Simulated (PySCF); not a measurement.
**Run report: Ca⁺, atomic calculation**

- system: Ca⁺, configuration 1s2 2s2 2p6 3s2 3p6 4s1, multiplicity 2.
- method: unrestricted BHandHLYP, aug-cc-pVTZ-X2C, spin-free X2C-1e, Gaussian nucleus (PySCF)

## Output (extracts)
```
damping factor = 0
level_shift factor = 0
DIIS = <class 'pyscf.scf.diis.CDIIS'>
diis_start_cycle = 1
diis_space = 10
diis_damp = 0
SCF conv_tol = 1e-09
SCF conv_tol_grad = None
number electrons alpha = 10  beta = 9
XC functionals = BHANDHLYP
    A. D. Becke.,  J. Chem. Phys. 98, 1372 (1993)
    Defined through Gaussian implementation.
cycle= 1 E= -680.251390163045  delta_E= -0.00113  |g|= 0.00437  |ddm|= 0.547
cycle= 2 E= -680.251424645217  delta_E= -3.45e-05  |g|= 0.000839  |ddm|= 0.0592
cycle= 3 E= -680.251426491568  delta_E= -1.85e-06  |g|= 0.000112  |ddm|= 0.0142
cycle= 4 E= -680.251426511609  delta_E= -2e-08  |g|= 1.02e-05  |ddm|= 0.00106
cycle= 5 E= -680.251426511855  delta_E= -2.47e-10  |g|= 6.64e-07  |ddm|= 0.000185
converged SCF energy = -680.251426511855  <S^2> = 0.75002887  2S+1 = 2.0000289
```

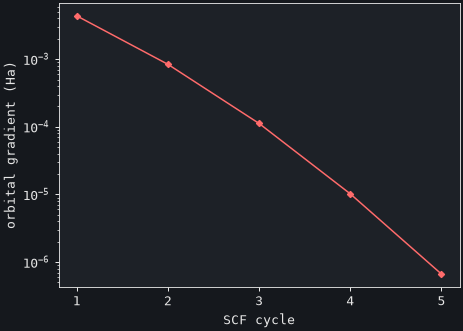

*Convergence: orbital gradient against the SCF cycle.*

The residual falls at every step. It goes from 0.0044 to 6.6×10⁻⁷ in 5 steps.

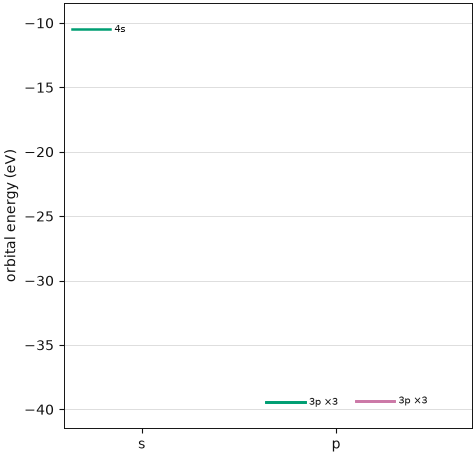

*Orbital energies of the mean field, from the top down to −39.4 eV, by angular momentum, α spin at the left of each column and β at the right; ×n counts the orbitals under one label.*

The highest filled orbital is 4s α at −10.5 eV, the lowest empty one s β at −7.30 eV.

## The input
```python
from pyscf import gto, scf, dft, mp, cc
import basis_set_exchange as bse
mol = gto.M(atom="Ca 0 0 0", charge=1, spin=1, symmetry="D2h",
            basis=gto.basis.parse(bse.get_basis("aug-cc-pVTZ-X2C", elements=["Ca"], fmt="nwchem")),
            nucmod="G")
mf = dft.UKS(mol, xc="BHANDHLYP").sfx2c1e()
mf.irrep_nelec = {'Ag': (4, 3), 'B1u': (2, 2), 'B2u': (2, 2), 'B3u': (2, 2)}
mf.kernel()
```

The script is an equivalent of what the driver set up; the driver started from orbitals of its own, so the log can be shorter than this script's would be, and it computed the properties (radii, ⟨L²⟩, response) afterwards. It held the occupations shell by shell, which the script's counts by irreducible representation don't always enforce.

## Results in brief

| quantity | value |
| --- | --- |
| outcome | converged |
| total energy | −680.251427 hartree |
| ⟨S²⟩ | 0.750 |
| SCF iterations | 5 |
| hardware | 1 CPU thread, shared host |
| CPU time | 1.1 s (integrals apart) |
